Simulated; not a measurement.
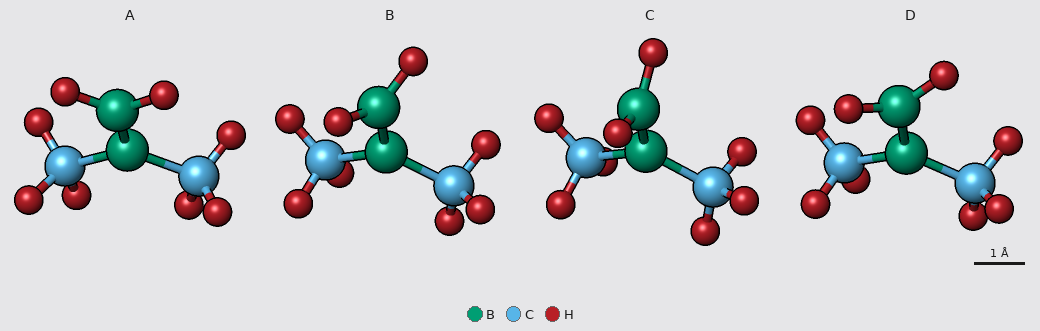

4 geometries from one relaxation of C2H8B2, in shuffled order. The picture is a ball-and-stick view, seen from a free direction.

The run was meant to prepare an end point of a later path (torsion) calculation, from a guessed geometry; whether the relaxed structure still is that end point isn't judged here.

Theory: RKS r2SCAN-D4/STO-3G. Settings: no spin polarisation; force threshold 0.015 eV/Å; at most 40 steps.

**Put them in the order of the run, from the start to the converged end.**

A, D, B, C. They are steps 0, 4, 6, 12, at +1.219 eV, +0.437 eV, +0.162 eV relative to the last. The energy falls by 1.219 eV in 12 geometry steps. The largest force component goes from 3.9 to 0.011 eV/Å. The atom that moves furthest after the best rigid fit is an H atom (1.24 Å). Largest moves by element: H 1.24 Å, C 0.27 Å, B 0.06 Å. Near-neighbour distances that change, for instance: C–H 1.166 → 1.104 Å, B–H 1.230 → 1.177 Å, B–B 1.596 → 1.631 Å, C–H 1.071 → 1.104 Å. Bond angles that change, for instance: H–C–H 115.2° → 106.7°, B–C–H 104.2° → 112.6°, B–C–H 110.8° → 114.8°. Among other motions, groups turn about B–B by about 85°, B–C by about 35°, B–C by about 30°.

Limits of the set-up: STO-3G is a minimal basis, so the numbers are rough.

Time and hardware: the r2SCAN-D4/STO-3G relaxation behind this (12 atoms in its input) took 24 s (wall time) on one thread (processor not recorded). The command was `dft run input.yaml --threads 1 --pin off --max-ram 2048MiB --backend cpu --events-out ev --progress --plain --runs-dir out`. The program was a development build.
